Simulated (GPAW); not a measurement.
# Polarising 1T-PtS2 monolayer with a field along the normal

The dipole of the cell at several fields, atoms fixed. What does the strongest field give, and what length does the slope stand for?

How it was computed: GPAW 26.7.0, plane waves (400 eV), PAW setups, PBE, 9×9 mesh, a dipole layer in the vacuum; geometry relaxed without an applied field with GPAW. The cell's area is 11.06 Å², and e/ε0 = 180.95 V Å.

Results, with one row withheld:

```tsv
field (V/Å)	dipole (e Å)
−0.2	−0.0542
−0.1	−0.0271
−0.05	−0.0135
0.05	0.0135
0.1	0.0271
0.2	0.0542
0.3	?
```

To predict: What is the dipole at 0.3 V/Å?

**Working.** A line through the 6 points has the slope α = 0.271 e Å per V/Å and the intercept p₀ = 0.0000 e Å (r.m.s. residual 2.8e−05). At 0.3 V/Å it gives p = 0.0000 + 0.271 × 0.3 = 0.0813 e Å; the run gives 0.0813 e Å, so the response stays linear to 0.0 % of the induced part. Dividing by ε0 and the area: α/(ε0 A) = 0.271 × 180.95 / 11.06 = 4.43 Å, against 2.47 Å between the outer nuclei. For a gapped layer this length is t(1 − 1/ε), so it fixes ε only once a thickness t is chosen.

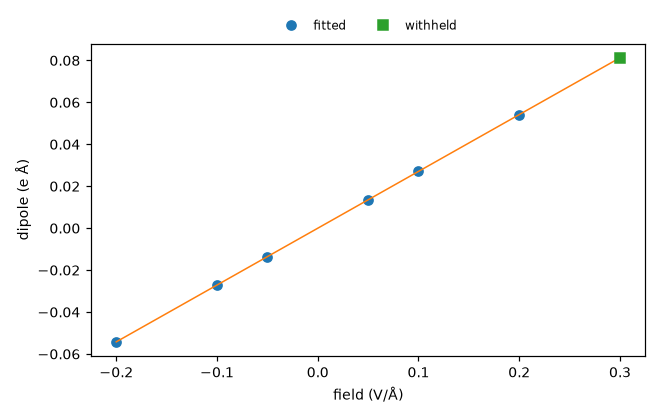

The line and the withheld run.

Caveats: This is the electronic response alone; ions that move would add to it in polar layers. No run was spin-polarised, so magnetic states weren't tested. Spin-orbit coupling is left out, which matters for the heavier atoms here.

Wall times in the study that this comes from, which may hold more runs than are used here (GPAW, PBE, PtS2, 3 atoms, k-mesh 9×9), all on 1 thread of Arm Neoverse V1, shared host:

| run | cutoff | runs | wall time |
| --- | --- | --- | --- |
| relaxation | 600 eV | 1 | 6.6 min |
| whole script | 400 eV | 8 | 31 s to 2 min each |

[Logs are printed without paths, hosts, clocks, repeated set-up lines and the standing remarks that a program may print on its own settings, such as how far it seeks lower states.]
